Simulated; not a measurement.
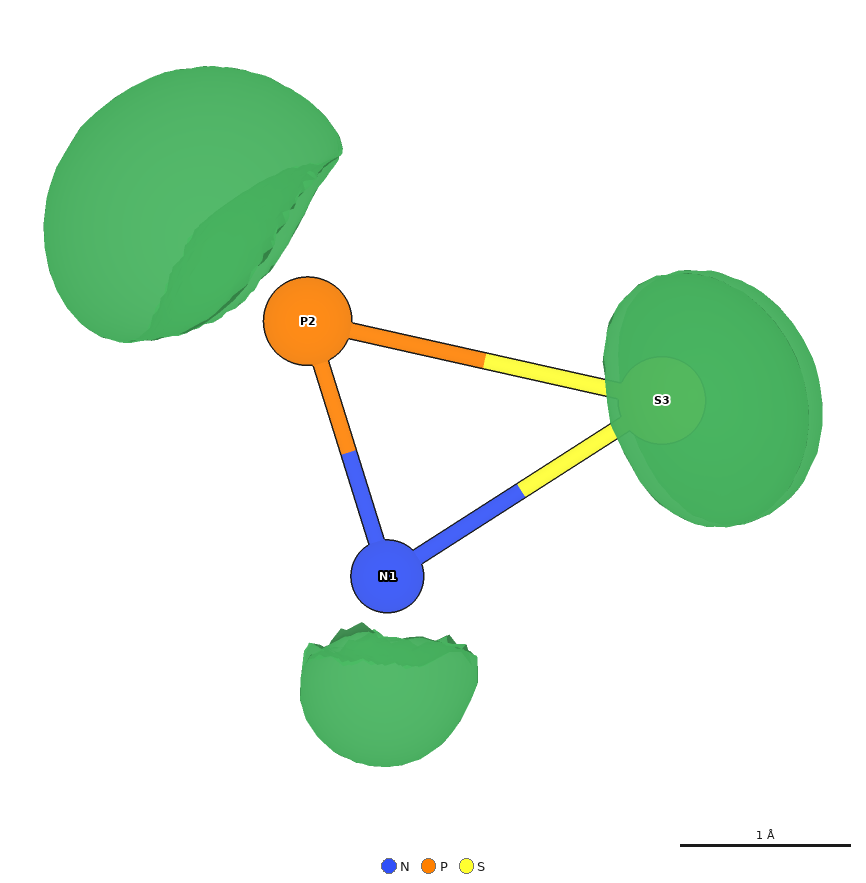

*NPS (SMILES N1=PS1). Isosurface of the ELF at 0.9 (green), seen across its widest extent. Only the valence region is drawn (cores and ρ < 0.01 e/Å³ removed).*

Geometry: B3LYP-D3(BJ)/6-311G**.

Method: isolated molecule in a Gaussian basis; Kohn-Sham density functional theory, functional PBE0.

| atom | x (Å) | y (Å) | z (Å) |
| --- | --- | --- | --- |
| N | -0.3068 | -0.7785 | -0.4148 |
| P | -0.3326 | -0.3257 | 1.0924 |
| S | -0.9888 | 1.0184 | -0.4372 |

Describe the localisation domains.

The surface consists of one lobe on N, pointing away from the bonds (lone pairs), one lobe on P, pointing away from the bonds (lone pairs) and two lobes on S, pointing away from the bonds (lone pairs, which may merge into one lobe).

Values along some short contacts:
P–N (1.57 Å): the ELF peaks at about 0.85 between the atoms, as expected for a polar covalent bond. S–N (1.92 Å): the ELF peaks at about 0.75 between the atoms.

Run time: the run behind this (3 atoms in its input) took 3.3 s of wall time on one thread of Arm Neoverse V1. The command was `dft run input.yaml --threads 1 --pin off --max-ram 2610MiB --events-out events.jsonl --progress --plain --runs-dir runs`. The host was shared, and the program was a development build.
